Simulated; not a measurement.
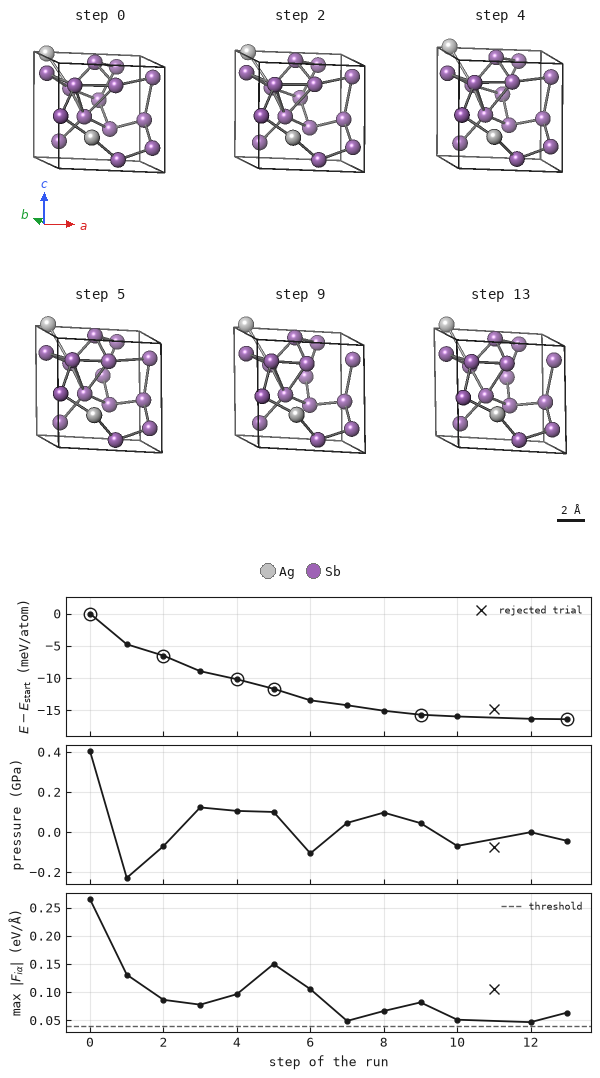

Frames of a relaxation of a crystal of AgSb$_{7}$ (a generated structure, set up in P1) (coarse preliminary run), marked on the history of the run. A ball-and-stick model of the cell of the calculation, seen slightly off an axis.

Case: elements placed on the bcc lattice at random, relaxed further on a centred mesh.

All numbers below come from an electronic-structure code, DFT PBE, scalar-relativistic, plane waves, PAW.

The input:
```yaml
crystal:
  lattice:
    - [7.90399349, -0.448905111, -0.2087610589]
    - [-0.448905111, 7.9770288785, -0.0540407354]
    - [-0.2087610589, -0.0540407354, 7.8641445311]
  atoms:
    - { symbol: Ag, position: [0.1092787513, 0.9593399345, 0.9908555885] }
    - { symbol: Ag, position: [0.3186202807, 0.0232186343, 0.3025422228] }
    - { symbol: Sb, position: [0.5906314585, 0.1275224369, 0.0910382241] }
    - { symbol: Sb, position: [0.0008955607, 0.4854683311, 0.8506690676] }
    - { symbol: Sb, position: [0.0223900516, 0.0166570696, 0.4956922425] }
    - { symbol: Sb, position: [0.4824260148, 0.6075093107, 0.9602221405] }
    - { symbol: Sb, position: [0.6085349896, 0.9835490748, 0.5656607313] }
    - { symbol: Sb, position: [0.9400085893, 0.234299879, 0.2062110565] }
    - { symbol: Sb, position: [0.9274908844, 0.5177472736, 0.4410867796] }
    - { symbol: Sb, position: [0.1614478043, 0.6721501418, 0.1907964611] }
    - { symbol: Sb, position: [0.2010675888, 0.2158733942, 0.7727218818] }
    - { symbol: Sb, position: [0.3558084362, 0.4876644135, 0.452632365] }
    - { symbol: Sb, position: [0.6448776863, 0.6913152696, 0.324711362] }
    - { symbol: Sb, position: [0.6127503005, 0.3276943934, 0.7766589181] }
    - { symbol: Sb, position: [0.2867751981, 0.7706723895, 0.6861626402] }
    - { symbol: Sb, position: [0.7503131223, 0.8777938961, 0.8985983446] }
  symmetry: { detect: false }
basis:
  ecutwfc: 420
kpoints:
  mp_grid: { grid: [3, 3, 3] }
hamiltonian:
  xc: pbe
scf:
  occupations: { method: gaussian, width: 0.1 }
  lower_state_search: "off"
output:
  forces: true
  stress: true
  eigenvalues: true
relax:
  adjacent_minimum: "off"
  f_tol: 0.04
  max_steps: 25
  cell: { stress_tol: 0.3 }
```

Launched with:
```bash
dft run input.yaml --threads 4 --pin off --max-ram 9216MiB --backend cpu --events-out ev --progress --plain --runs-dir out
```

**Describe the path.**

The run was cut off at its time limit before the relaxation converged, so the last structure is only a point on the way. The energy falls by 16.4 meV per atom in 12 accepted moves (13 points after the start). Largest force component: 0.26 eV/Å at the start, 0.064 eV/Å at the end. Pressure: 0.40 GPa at the start and −0.04 GPa at the end. The line search rejected the trial step at point 11 of the run, counted from 0. The atom that moves furthest relative to the cell is Sb14 (0.70 Å roughly along [−3 −1 0]). By element the largest moves are Sb 0.70 Å, Ag 0.48 Å. The volume changes by +4.7 %, with a 7.919 → 8.080 Å (+2.0 %), b 7.990 → 8.022 Å (+0.4 %), c 7.867 → 8.027 Å (+2.0 %), α 90.7° → 90.4°, β 93.0° → 95.2°, γ 96.5° → 93.8°. Near-neighbour distances that change, for instance: Sb4–Sb14 3.209 → 4.075 Å, Sb7–Sb15 3.099 → 3.940 Å, Ag2–Sb13 3.904 → 3.195 Å, Ag1–Sb5 4.095 → 3.477 Å. Among the angles between lasting bonds that change: Sb5–Sb7–Sb14 97.4° → 122.5°, Sb7–Sb14–Sb11 82.9° → 102.6°, Sb7–Ag2–Sb10 107.6° → 126.2°. The space group stays P1 (No. 1). From step 0 to 2: Ag2 moves most (0.15 Å), volume +1.6 %, energy −6.5 meV per atom. From step 2 to 4: Ag2 moves most (0.34 Å), volume +0.7 %, energy −3.7 meV per atom. From step 4 to 5: Sb7 moves most (0.21 Å), volume +0.9 %, energy −1.5 meV per atom. From step 5 to 9: Sb14 moves most (0.25 Å), volume +1.1 %, energy −4.0 meV per atom. From step 9 to 13: Ag2 moves most (0.18 Å), volume +0.3 %, energy −0.7 meV per atom.

| step | E − E(0), meV/atom | largest force component, eV/Å | pressure, GPa | volume, Å³/atom | note |
| --- | --- | --- | --- | --- | --- |
| 0 | 0.00 | 0.2648 | 0.40 | 30.867 |  |
| 1 | -4.76 | 0.1311 | -0.23 | 31.383 |  |
| 2 | -6.52 | 0.0865 | -0.07 | 31.369 |  |
| 3 | -8.93 | 0.0779 | 0.12 | 31.422 |  |
| 4 | -10.19 | 0.0965 | 0.11 | 31.580 |  |
| 5 | -11.67 | 0.1499 | 0.10 | 31.850 |  |
| 6 | -13.46 | 0.1054 | -0.11 | 31.897 |  |
| 7 | -14.22 | 0.0490 | 0.05 | 31.916 |  |
| 8 | -15.07 | 0.0666 | 0.10 | 31.993 |  |
| 9 | -15.69 | 0.0819 | 0.04 | 32.204 |  |
| 10 | -15.97 | 0.0512 | -0.07 | 32.213 |  |
| 11 | -14.80 | 0.1065 | -0.07 | 32.240 | rejected |
| 12 | -16.33 | 0.0468 | 0.00 | 32.230 |  |
| 13 | -16.39 | 0.0639 | -0.04 | 32.305 |  |

The PBE cell relaxation behind this (16 atoms in its input) was stopped at its time limit after 12 min of wall time on 4 threads of Arm Neoverse V1, with a peak memory of 2 GiB. The host was shared with other jobs. The program was a development build.
